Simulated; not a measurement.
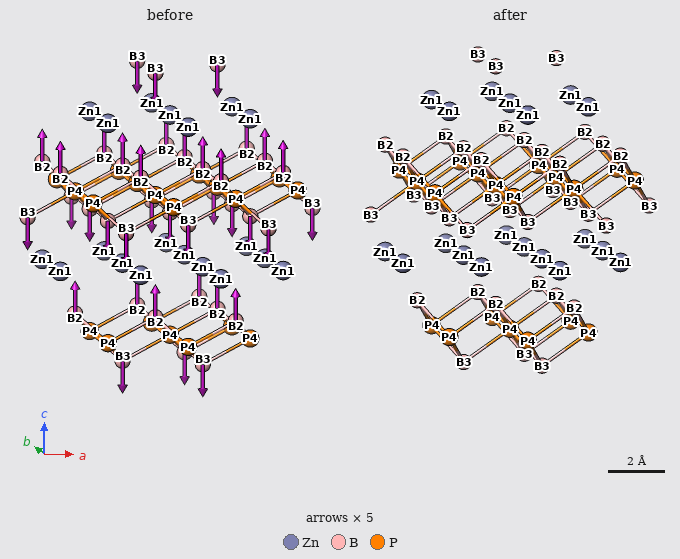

The structure of crystalline ZnB₂P (built on the layered alpha-NaFeO2 type) (coarse preliminary run) before (left) and after (right) a relaxation, at one scale. The purple arrows give the displacements (the part carried along by the change of the cell is left out), magnified 5 times.

The picture is a ball-and-stick view of the atoms within 5.8 Å of the atom that moves most (axes of the conventional cell (3 times the calculation's cell)), seen slightly off an axis. Lengths and directions refer to the drawn axes.

Case: layered alpha-NaFeO2 type (R-3m, No. 166).

Level of theory: DFT PBE, scalar-relativistic, plane waves, PAW. Settings: plane-wave cutoff 420 eV; k-point mesh 6 × 6 × 6; occupations gaussian; smearing width 0.1 eV; no spin polarisation; cell and atoms relaxed; force threshold 0.04 eV/Å; at most 70 steps.

Q: Describe what moved and what it gained.

A: The largest moves relative to the cell, 0.24 Å, are those of B2 and B3. B3 goes along −c. Zn and P stay in place. Cell: a = b 3.054 → 2.985 Å (−2.3 %), c 16.120 → 16.553 Å (+2.7 %). Volume −1.9 %. Near-neighbour distances that change, for instance: B2–P4 1.976 → 2.078 Å. Bond angles that change, for instance: P4–B3–P4 101.2° → 91.8°, B2–P4–B3 78.8° → 88.2°, B2–P4–B2 101.2° → 91.8°. The space group stays R-3m (No. 166). The energy falls by 157 meV per atom in 6 accepted moves (7 points after the start). Largest force component: 1.9 eV/Å at the start, 0.0015 eV/Å at the end. The pressure goes from 11.40 to 0.16 GPa. At 1 point the geometry stayed and the basis and grid were re-selected for the new cell (energy shift of 0.1 meV per atom at most each time).

Cost: the PBE cell relaxation behind this (4 atoms in its input) took 24 s of wall time on one thread of Arm Neoverse N1, with a peak memory of 0.33 GiB. Launch command: `dft run input.yaml --threads 1 --pin off --max-ram 2560MiB --backend cpu --events-out ev --progress --plain --runs-dir out`. The host was shared, and the program was a development build.
